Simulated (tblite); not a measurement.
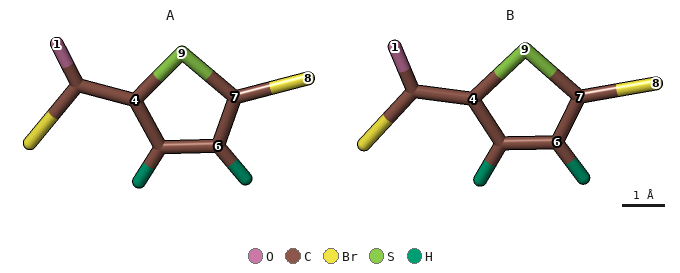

Two geometries of C₅H₂Br₂OS, drawn at one scale. One is the start of a relaxation, the other its converged end. Style: stick. Shown at a tilt.

The calculation used GFN2-xTB geometry optimisation, gas phase in tblite. 

> Which one is relaxed?

Structure A is the relaxed one. The atom that moves furthest after the best rigid fit is a Br atom (0.23 Å). By element the largest moves are Br 0.23 Å, C 0.20 Å, S 0.13 Å, O 0.09 Å, H 0.06 Å. Among the contacts that change: C–S 1.888 → 1.745 Å, Br–C 1.895 → 1.982 Å, C–S 1.789 → 1.721 Å, C–O 1.252 → 1.186 Å. Bond angles that change, for instance: O–C–C 116.9° → 129.2°, Br–C–C 123.7° → 112.4°, C–C–S 127.3° → 117.3°. The energy falls by 20.1 kcal/mol in 30 geometry steps.
